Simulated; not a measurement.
# HBrCl (doublet): trial inputs and their diagnosis at distance Br1–H2 along a hydrogen transfer = 1.529 Å

1 input is run for HBrCl (doublet) as typed; the log has to tell whether the result can be used and what must change.

Computed with an electronic-structure code, Gaussian basis. Level: the settings change from run to run.

## 1. What is computed

The geometry derives from fragments relaxed apart (PBE0/def2-TZVP) and kept rigid, so it is no stationary point. A hydrogen atom is moved between rigid fragments. No spin-orbit coupling is included. The filled d shell of Br counts as core when cores are frozen.

3 atoms, charge 0, spin multiplicity 2.

Atoms are counted from 1 here; the program's logs count them from 0.

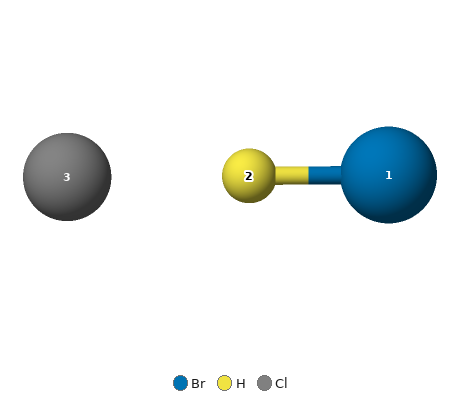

The structure; bromine blue, hydrogen yellow, chlorine grey; atoms are numbered from 1 in the order of the file.

## 2. Attempt 1

Contents of in.yaml:

```yaml
crystal:
  periodic: [false, false, false]
  atoms:
    - {symbol: Br, position_ang: [0.000000, 0.000000, -1.686667]}
    - {symbol: H, position_ang: [0.000000, 0.000000, -0.157667]}
    - {symbol: Cl, position_ang: [0.000000, 0.000000, 1.844333]}
basis:
  gaussian: {orbitals: cc-pVDZ}
magnetization: {spin_polarized: false, initial_magnetization: 1}
hamiltonian: {xc: pbe}
correlation: {active_space: {window: {electrons: 3, orbitals: 3}}}
```

On the command line:

```console
dft run in.yaml --threads 1 --pin off --events-out ev --progress --plain --max-ram 2393MiB
```

The program printed:

```text
Error: invalid value for `correlation.active_space`: it starts from restricted Hartree–Fock orbitals; set hamiltonian.xc: hf without magnetization.spin_polarized
```

It took 0.03 s on 1 thread of Intel Xeon Platinum 8488C, shared host.

What is wrong: The run was refused. An active space is asked on a functional's orbitals. Cure: start from Hartree-Fock.

## 3. How the runs ended

```tsv
attempt	level	ended	cause	time
1	CASSCF(3,3)/cc-pVDZ	refused	an active space is asked on a functional's orbitals	0.03 s
```

1 refused.
